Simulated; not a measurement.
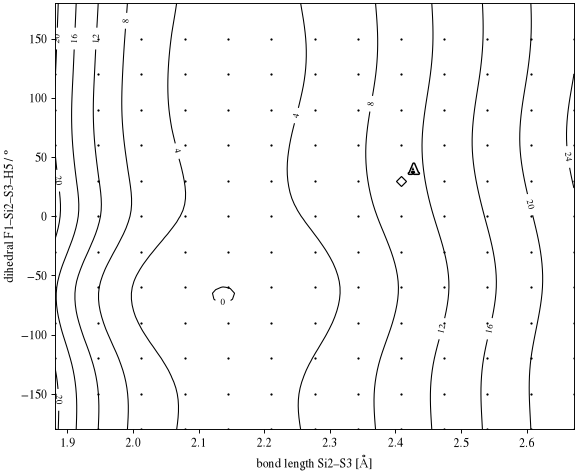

FH2SSi, SMILES F[SiH]S, spin multiplicity 2. First axis: bond length Si2–S3. Second axis: dihedral F1–Si2–S3–H5. Nothing is relaxed (all other coordinates rigid). The grid has 13 × 12 points. Points are written as (first, second). All energies are given in kcal/mol relative to the lowest grid point. The calculation used UKS B3LYP-D4/def2-TZVP.

The picture shows contour lines labelled in kcal/mol, dots at the grid points, the point A. Between grid points the surface is interpolated.

> Which way does the force act at A, and how strong is it?

A, at (2.408 Å, 30°), is not a stationary point. The computed force is 47 kcal/mol for each Å towards smaller values of bond length Si2–S3 and 0.014 kcal/mol for each degree towards smaller values of dihedral F1–Si2–S3–H5.

Time and hardware: the run behind this (5 atoms in its input) took 13 min (wall time) on one thread of Intel Xeon Platinum 8488C (Sapphire Rapids). The host was shared, so the time is rough. The program was a development build.
